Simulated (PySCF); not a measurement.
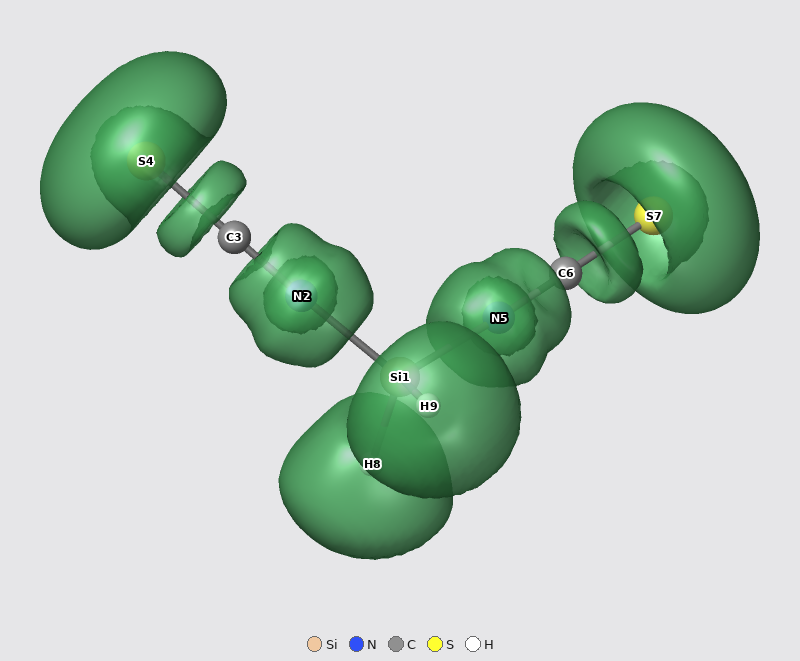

*C2H2N2S2Si (SMILES [H][Si]([H])(N=C=S)N=C=S). Isosurface of the ELF at 0.75 (green), seen at an oblique angle. Only the valence region is drawn (cores and ρ < 0.01 e/Å³ removed).*

Geometry: PBE0-D3(BJ)/def2-SVP.

The calculation used PBE0/pcSseg-1, SCF density, gas phase, non-relativistic (PySCF 2.14.0).

```xyz
9

Si   -0.8303   -0.0039   -0.5767
N    -0.7838   -0.0081    1.1404
C    -0.7117   -0.0123    2.3349
S    -0.6234   -0.0176    3.9025
N     0.7809   -0.0041   -1.1721
C     1.9193   -0.0076   -1.5411
S     3.4104   -0.0118   -2.0331
H    -1.5128    1.2297   -1.0373
H    -1.5157   -1.2337   -1.0432
```

### Where are the electrons localised?

The surface consists of two regions between bonded C–S atoms (shared pairs), two regions around hydrogen nuclei, two regions on N in which the atom's valence shell and bonds are merged and two rings or bowls of non-bonding electrons around S.

Values along some short contacts:
C–N (1.20 Å): the ELF peaks at about 0.90 between the atoms: a multiple bond. C–S (1.57 Å): the ELF peaks at about 0.90 between the atoms (localised, covalent bonding).

Cost: the PBE0/pcSseg-1 NMR shielding run behind this (9 atoms in its input) took 35 s (wall time) on one thread of Intel Xeon at 2.7 GHz, with a peak memory of 0.88 GiB. The host was shared, so the time is rough.
